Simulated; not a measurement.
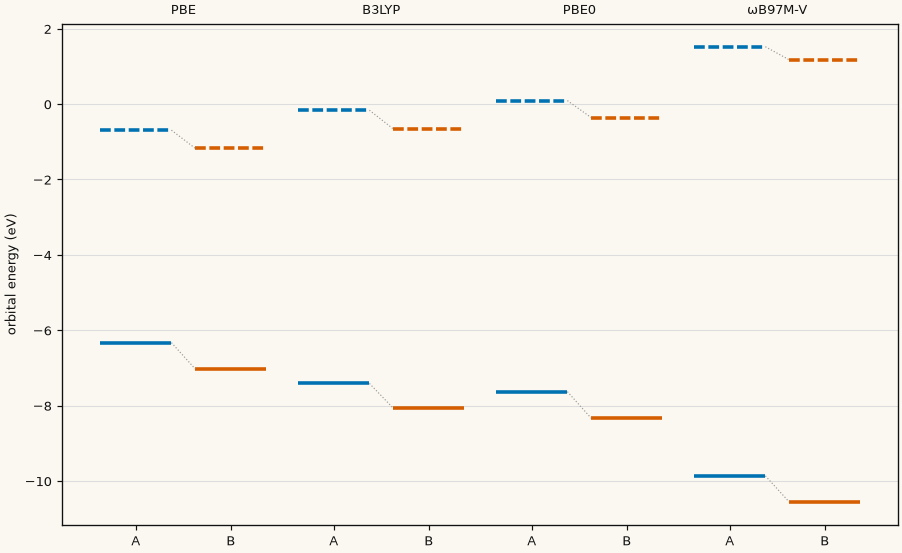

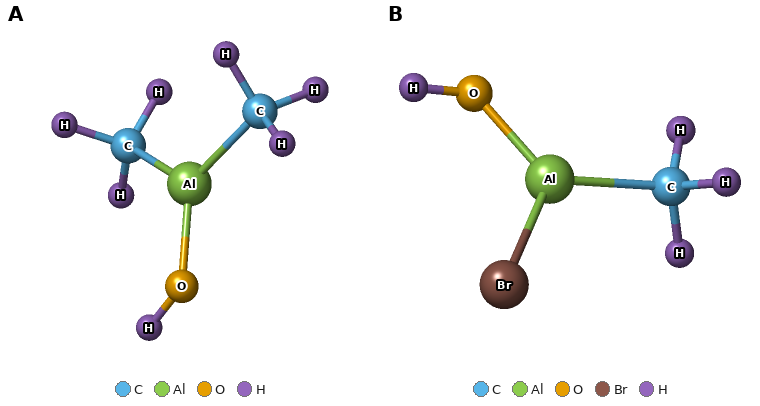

One change: A, C₂H₇AlO (SMILES [CH3][Al]([CH3])[OH]), becomes B, CH₄AlBrO (SMILES [CH3][Al]([OH])[Br]). CH₃ on Al is replaced by Br. HOMO (solid) and LUMO (dashed) computed in def2-TZVPP at PBE0-D4/def2-TZVP geometries, both minima by their frequencies, gas phase. Empty levels above zero depend strongly on the basis.

Q: What does the change do to HOMO and LUMO?

A: PBE: the HOMO falls by 0.70 eV, the LUMO falls by 0.48 eV, and the separation goes from 5.64 to 5.85 eV. B3LYP: the HOMO falls by 0.65 eV, the LUMO falls by 0.49 eV, and the separation goes from 7.25 to 7.41 eV. PBE0: the HOMO falls by 0.70 eV, the LUMO falls by 0.45 eV, and the separation goes from 7.72 to 7.98 eV. ωB97M-V: the HOMO falls by 0.69 eV, the LUMO falls by 0.35 eV, and the separation goes from 11.39 to 11.73 eV.

Q: Do the functionals agree on the effect?

A: They agree on the direction for both levels; the HOMO shift lies between −0.70 and −0.65 eV and the LUMO shift between −0.49 and −0.35 eV, while the separations themselves differ by up to 5.9 eV between functionals.
